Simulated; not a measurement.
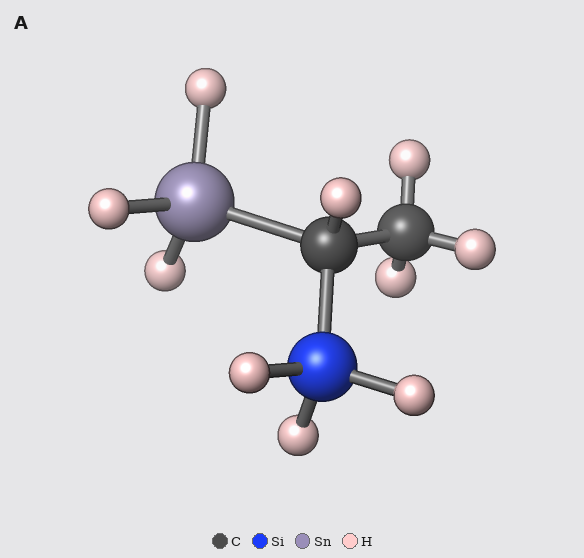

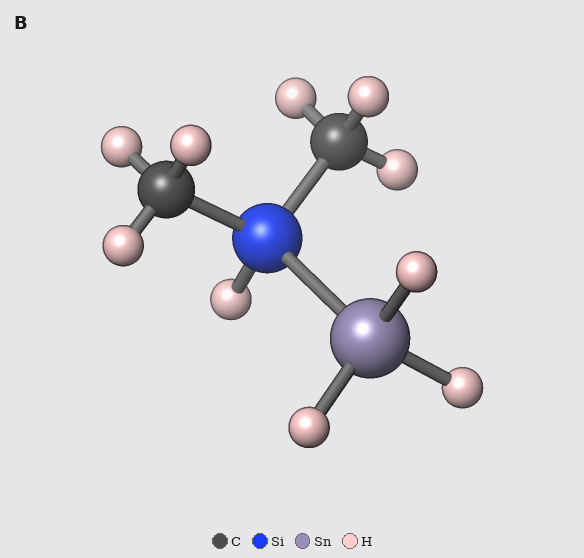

2 stationary structures of one formula. Geometries: PBE-D4/def2-SVP. Electronic energies: PBE-D4/def2-SVP, without zero-point energy. No frequency run is at hand to confirm each as a minimum.

Which is lowest in energy, and by how much?

B is lowest; A lies 1.023 eV above it. A is `C[C@H]([SiH3])[SnH3]`, B is `C[SiH](C)[SnH3]`.

Timing: two timed runs behind this (inputs of 14 atoms) needed 14 s of wall time each, on 2 threads of AMD EPYC 7R13. The hosts were shared, and the program was a development build.
